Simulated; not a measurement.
**Run report: C4H12Si, saddle-point search (part 2 of 2)**

Continued. System: C4H12Si. Method: RKS PBE0-D4/def2-SVP.

Geometry of the input (Å):
```
Si -0.3032  -0.9234  1.1931
C  0.6528  0.9223  1.1565
H  1.0498  -1.4706  1.3738
H  -0.9367  -1.8593  2.2657
H  -1.5592  -0.0461  1.0200
C  -0.2706  -1.3388  -0.7602
C  0.3128  -0.0901  -0.8625
C  -0.3955  1.1508  -1.3809
H  0.4768  0.7103  2.2146
H  0.1936  1.7889  0.8361
H  1.9266  0.8247  0.9011
H  -1.1939  -1.3420  -1.0999
H  0.2585  -2.3230  -0.9352
H  1.4438  -0.1644  -1.0087
H  0.1671  1.9548  -1.3809
H  -0.5810  0.8668  -2.5268
H  -1.3108  1.2318  -0.9185
```

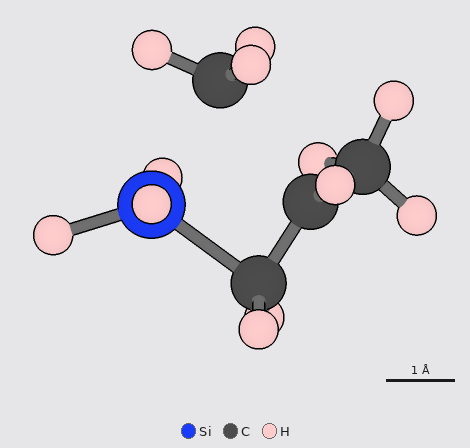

Figure 1. The geometry at step 7 of the log (ball-and-stick view, seen at a tilt).

Trajectory as extended XYZ, continued
```
17
Properties=species:S:1:pos:R:3:forces:R:3 step=2 energy=-12203.57397
Si   -0.3091   -0.9341    1.1783   -0.6861  -0.0484   0.0741
C     0.7197    0.8667    1.1679    0.4306  -1.0436   0.4926
H     1.0669   -1.4772    1.3452    0.4854  -0.3804  -0.0222
H    -0.9492   -1.8251    2.2722    0.1360   0.1951  -0.0794
H    -1.5688   -0.0668    1.0072    0.1213  -0.0009  -0.0593
C    -0.3187   -1.3432   -0.7744    2.3120  -1.0974   0.8051
C     0.3533   -0.1152   -0.8831    0.4941   1.4408  -0.8622
C    -0.3817    1.0784   -1.4383   -0.0820  -2.6907  -1.3581
H     0.5785    0.7435    2.2553    0.0094   0.4593   0.2867
H     0.2438    1.7705    0.8578   -0.5630   0.8717  -0.1884
H     1.8097    0.9008    1.0445    0.0047  -0.1535  -0.1797
H    -1.3023   -1.3707   -1.1048   -2.1801  -0.1325  -0.7645
H     0.2803   -2.2590   -0.9498   -0.3382   0.3602   0.1091
H     1.4567   -0.0956   -1.0066   -0.5620  -0.1634   0.1960
H     0.2039    1.9341   -1.4075    1.2113   2.1391   0.2011
H    -0.6252    0.8802   -2.5203    0.2091   0.0302   0.6333
H    -1.3271    1.2056   -0.9562   -1.0024   0.2143   0.7158
17
Properties=species:S:1:pos:R:3:forces:R:3 step=3 energy=-12203.79174
Si   -0.3076   -0.9581    1.1849   -0.4484  -0.0856  -0.0107
C     0.7137    0.8548    1.1423   -0.8820  -0.0711   0.4530
H     1.0756   -1.5263    1.3631    0.2762  -0.1170  -0.0773
H    -0.9451   -1.8517    2.2729    0.0819   0.1688  -0.0751
H    -1.5399   -0.0587    1.0307   -0.0079  -0.0381  -0.0577
C    -0.2986   -1.3500   -0.7654   -0.0148  -0.2414   0.2539
C     0.3534   -0.0965   -0.8876    0.2988   0.5429  -0.1474
C    -0.3695    1.0852   -1.4483    0.0564  -0.6399   0.0085
H     0.5546    0.7933    2.2359    0.2251   0.2059   0.1526
H     0.2208    1.7842    0.8423   -0.0979   0.0097  -0.0927
H     1.7740    0.8797    0.9775    0.8842  -0.0405  -0.0779
H    -1.3212   -1.3825   -1.1184   -0.4370  -0.1098  -0.1757
H     0.2799   -2.2592   -0.9423    0.0697   0.0064  -0.0341
H     1.4428   -0.1132   -0.9797    0.0155   0.0457  -0.0001
H     0.2072    2.0039   -1.3963    0.2757   0.3256  -0.0131
H    -0.5861    0.8519   -2.5017   -0.1343   0.1327  -0.1156
H    -1.3233    1.2362   -0.9227   -0.1612  -0.0942   0.0095
17
Properties=species:S:1:pos:R:3:forces:R:3 step=4 energy=-12203.83010
Si   -0.3184   -0.9651    1.1916   -0.2341  -0.1229  -0.0363
C     0.7066    0.8530    1.1513    0.2694   0.0527   0.0592
H     1.0784   -1.5298    1.3616    0.1251  -0.0615  -0.0493
H    -0.9537   -1.8591    2.2741    0.0735   0.1336  -0.0509
H    -1.5446   -0.0605    1.0417   -0.0315  -0.0093  -0.0561
C    -0.3016   -1.3430   -0.7569   -0.2600  -0.1702   0.0908
C     0.3592   -0.0847   -0.8769    0.0881   0.1622  -0.2356
C    -0.3659    1.0814   -1.4532    0.0635  -0.0597   0.0129
H     0.5739    0.8095    2.2475    0.1275   0.1575   0.1566
H     0.2056    1.7765    0.8286    0.0501  -0.0908   0.0282
H     1.7990    0.8642    0.9696   -0.3201   0.0229   0.1032
H    -1.3321   -1.3905   -1.1274    0.0340  -0.0017  -0.0230
H     0.2839   -2.2452   -0.9453    0.0677  -0.0244  -0.0067
H     1.4486   -0.1033   -0.9685   -0.0014   0.0228   0.0159
H     0.2187    2.0127   -1.4067   -0.0822  -0.0494   0.0148
H    -0.5945    0.8628   -2.5108   -0.0137   0.0340   0.0025
H    -1.3323    1.2141   -0.9330    0.0442   0.0042  -0.0265
17
Properties=species:S:1:pos:R:3:forces:R:3 step=5 energy=-12203.83785
Si   -0.3276   -0.9724    1.1934   -0.0801  -0.0986  -0.0356
C     0.7105    0.8474    1.1522    0.0649   0.1533   0.0914
H     1.0786   -1.5311    1.3632    0.0278  -0.0467  -0.0418
H    -0.9611   -1.8638    2.2734    0.0574   0.0942  -0.0276
H    -1.5490   -0.0623    1.0473   -0.0252   0.0085  -0.0509
C    -0.3079   -1.3446   -0.7520   -0.1149  -0.0571   0.0292
C     0.3596   -0.0838   -0.8751    0.0044   0.0562  -0.1526
C    -0.3641    1.0771   -1.4559   -0.0189   0.1249   0.0834
H     0.5946    0.8213    2.2517    0.0286   0.0964   0.1067
H     0.2145    1.7703    0.8204    0.0184  -0.0774   0.0632
H     1.7957    0.8697    0.9741   -0.0591  -0.0392   0.0007
H    -1.3343   -1.3916   -1.1384    0.0875  -0.0021   0.0121
H     0.2897   -2.2382   -0.9466    0.0089  -0.0469   0.0013
H     1.4485   -0.0979   -0.9627    0.0195  -0.0224   0.0036
H     0.2078    2.0176   -1.4076   -0.0403  -0.1088   0.0066
H    -0.5929    0.8620   -2.5121   -0.0159   0.0001  -0.0582
H    -1.3318    1.2131   -0.9378    0.0370  -0.0345  -0.0314
17
Properties=species:S:1:pos:R:3:forces:R:3 step=6 energy=-12203.83893
Si   -0.3341   -0.9784    1.1938   -0.0043  -0.0714  -0.0397
C     0.7141    0.8479    1.1517    0.0104   0.1507   0.0764
H     1.0763   -1.5338    1.3670   -0.0155  -0.0199  -0.0370
H    -0.9663   -1.8696    2.2702    0.0302   0.0626  -0.0103
H    -1.5491   -0.0589    1.0530   -0.0177   0.0062  -0.0427
C    -0.3094   -1.3454   -0.7480   -0.0230  -0.0104  -0.0022
C     0.3599   -0.0813   -0.8729   -0.0193  -0.0223  -0.0543
C    -0.3667    1.0763   -1.4538   -0.0055   0.0900   0.0065
H     0.6016    0.8320    2.2520    0.0216   0.0303   0.0829
H     0.2213    1.7714    0.8214   -0.0147  -0.0370   0.0253
H     1.7961    0.8710    0.9675    0.0169  -0.0494   0.0043
H    -1.3296   -1.3892   -1.1485    0.0464  -0.0154   0.0235
H     0.2923   -2.2360   -0.9489   -0.0153  -0.0301   0.0123
H     1.4493   -0.0972   -0.9594    0.0016  -0.0085  -0.0140
H     0.2045    2.0156   -1.4047   -0.0380  -0.0583   0.0066
H    -0.5924    0.8599   -2.5114   -0.0022   0.0082  -0.0374
H    -1.3372    1.2087   -0.9418    0.0285  -0.0255  -0.0003
17
Properties=species:S:1:pos:R:3:forces:R:3 step=7 energy=-12203.83924
Si   -0.3419   -0.9864    1.1935    0.0324  -0.0190  -0.0372
C     0.7189    0.8546    1.1515   -0.0001   0.0527   0.0271
H     1.0720   -1.5344    1.3710   -0.0367   0.0093  -0.0152
H    -0.9752   -1.8762    2.2649    0.0016   0.0197   0.0078
H    -1.5471   -0.0527    1.0576   -0.0032  -0.0035  -0.0211
C    -0.3097   -1.3478   -0.7420    0.0241   0.0298  -0.0274
C     0.3585   -0.0786   -0.8680    0.0466  -0.0339   0.0003
C    -0.3688    1.0763   -1.4534   -0.0501   0.0005  -0.0218
H     0.6135    0.8366    2.2533   -0.0203  -0.0031   0.0277
H     0.2245    1.7761    0.8198    0.0015  -0.0089   0.0284
H     1.7998    0.8688    0.9636    0.0352  -0.0125  -0.0143
H    -1.3230   -1.3920   -1.1559   -0.0177  -0.0090   0.0249
H     0.2922   -2.2376   -0.9491   -0.0007  -0.0021   0.0200
H     1.4475   -0.0928   -0.9623    0.0021  -0.0206  -0.0055
H     0.1938    2.0178   -1.4013    0.0252  -0.0008   0.0149
H    -0.5855    0.8591   -2.5141   -0.0186   0.0144   0.0118
H    -1.3391    1.2021   -0.9417   -0.0214  -0.0129  -0.0204
17
Properties=species:S:1:pos:R:3:forces:R:3 step=8 energy=-12203.83991
Si   -0.3457   -0.9895    1.1910    0.0209   0.0057  -0.0286
C     0.7247    0.8588    1.1511   -0.0090  -0.0041  -0.0112
H     1.0681   -1.5314    1.3725   -0.0216   0.0070   0.0044
H    -0.9824   -1.8776    2.2604   -0.0041   0.0003   0.0079
H    -1.5456   -0.0492    1.0556    0.0112  -0.0012  -0.0075
C    -0.3076   -1.3471   -0.7410    0.0469  -0.0015   0.0036
C     0.3618   -0.0769   -0.8656   -0.0423  -0.0279   0.0252
C    -0.3723    1.0746   -1.4521    0.0052  -0.0125  -0.0191
H     0.6139    0.8332    2.2528    0.0056  -0.0111  -0.0044
H     0.2308    1.7812    0.8241   -0.0040   0.0148   0.0054
H     1.8054    0.8688    0.9590    0.0168   0.0013   0.0176
H    -1.3206   -1.3922   -1.1542   -0.0285  -0.0068  -0.0010
H     0.2955   -2.2366   -0.9465   -0.0088  -0.0018   0.0078
H     1.4502   -0.0956   -0.9650   -0.0031   0.0122  -0.0111
H     0.1891    2.0158   -1.3937    0.0105   0.0346  -0.0085
H    -0.5882    0.8594   -2.5130    0.0136   0.0108  -0.0048
H    -1.3465    1.1970   -0.9480   -0.0091  -0.0198   0.0244
17
Properties=species:S:1:pos:R:3:forces:R:3 step=9 energy=-12203.84056
Si   -0.3461   -0.9868    1.1876   -0.0035   0.0006   0.0028
C     0.7282    0.8584    1.1496   -0.0014  -0.0064   0.0016
H     1.0642   -1.5301    1.3756    0.0031  -0.0030   0.0012
H    -0.9878   -1.8687    2.2602   -0.0016   0.0027  -0.0010
H    -1.5425   -0.0440    1.0461   -0.0008   0.0028  -0.0008
C    -0.3050   -1.3489   -0.7422    0.0069  -0.0090   0.0045
C     0.3616   -0.0773   -0.8667   -0.0070   0.0078  -0.0051
C    -0.3756    1.0738   -1.4509    0.0019   0.0013   0.0027
H     0.6148    0.8257    2.2509   -0.0016   0.0011   0.0004
H     0.2363    1.7842    0.8278    0.0053   0.0007  -0.0021
H     1.8106    0.8671    0.9648    0.0001  -0.0007  -0.0045
H    -1.3200   -1.3979   -1.1518    0.0018   0.0035  -0.0038
H     0.2984   -2.2387   -0.9445    0.0016  -0.0003   0.0012
H     1.4497   -0.0922   -0.9719   -0.0010  -0.0010  -0.0004
H     0.1817    2.0183   -1.3884   -0.0059   0.0026   0.0015
H    -0.5872    0.8636   -2.5137    0.0013  -0.0010   0.0009
H    -1.3507    1.1866   -0.9452    0.0011  -0.0015   0.0009
17
Properties=species:S:1:pos:R:3:forces:R:3 step=10 energy=-12203.84076
Si   -0.3495   -0.9842    1.1867    0.0024  -0.0004  -0.0027
C     0.7330    0.8552    1.1485    0.0022   0.0064  -0.0011
H     1.0587   -1.5330    1.3800   -0.0052   0.0022   0.0008
H    -0.9975   -1.8601    2.2600   -0.0007  -0.0012   0.0008
H    -1.5429   -0.0378    1.0394    0.0031  -0.0011  -0.0013
C    -0.2999   -1.3496   -0.7425    0.0042   0.0017  -0.0027
C     0.3627   -0.0755   -0.8669   -0.0103  -0.0079   0.0026
C    -0.3813    1.0729   -1.4475    0.0025   0.0031  -0.0016
H     0.6171    0.8265    2.2498    0.0001  -0.0020  -0.0014
H     0.2492    1.7842    0.8237    0.0013   0.0005   0.0002
H     1.8156    0.8563    0.9648    0.0000  -0.0023   0.0055
H    -1.3127   -1.4014   -1.1574    0.0006  -0.0010   0.0020
H     0.3073   -2.2374   -0.9421   -0.0008  -0.0005   0.0010
H     1.4504   -0.0864   -0.9748   -0.0005   0.0034  -0.0023
H     0.1691    2.0212   -1.3813   -0.0025  -0.0001  -0.0033
H    -0.5910    0.8643   -2.5109    0.0009   0.0018  -0.0007
H    -1.3576    1.1776   -0.9422    0.0028  -0.0026   0.0043
17
Properties=species:S:1:pos:R:3:forces:R:3 step=11 energy=-12203.84088
Si   -0.3531   -0.9814    1.1840    0.0006  -0.0007  -0.0004
C     0.7396    0.8534    1.1489    0.0012   0.0025  -0.0015
H     1.0521   -1.5331    1.3871   -0.0009   0.0003  -0.0001
H    -1.0105   -1.8546    2.2539    0.0000   0.0003  -0.0005
H    -1.5423   -0.0311    1.0290    0.0003  -0.0002   0.0003
C    -0.2926   -1.3506   -0.7442    0.0005   0.0006   0.0007
C     0.3640   -0.0735   -0.8688   -0.0006   0.0003  -0.0006
C    -0.3888    1.0719   -1.4442   -0.0006  -0.0007  -0.0001
H     0.6122    0.8292    2.2489    0.0002   0.0003  -0.0005
H     0.2702    1.7873    0.8167    0.0019  -0.0031   0.0009
H     1.8239    0.8403    0.9760   -0.0037   0.0004   0.0003
H    -1.3039   -1.4083   -1.1621   -0.0002   0.0000   0.0000
H     0.3191   -2.2362   -0.9396   -0.0001   0.0007   0.0001
H     1.4514   -0.0774   -0.9800   -0.0006   0.0003   0.0001
H     0.1585    2.0223   -1.3847   -0.0005  -0.0009   0.0002
H    -0.6089    0.8617   -2.5053    0.0005   0.0002   0.0014
H    -1.3602    1.1729   -0.9283    0.0020  -0.0002  -0.0004
```

Results in brief

```json
{"quantity": "outcome", "value": "converged"}
{"quantity": "total energy", "value": "−12203.8409 eV"}
{"quantity": "mean-field energy", "value": "−12203.5124 eV"}
{"quantity": "dispersion energy", "value": "−0.3286 eV"}
{"quantity": "largest force (length of the vector) at the end", "value": "0.004 eV/Å"}
{"quantity": "dipole moment", "value": "2.99 D"}
{"quantity": "wall time", "value": "2.1 min (CPU time 15 min)"}
{"quantity": "peak memory", "value": "0.76 GiB"}
```

Remarks

The program could not tell the order of the saddle point.

Hardware: 8 threads of Arm Neoverse V1. The host was shared with other jobs. The program was a development build.
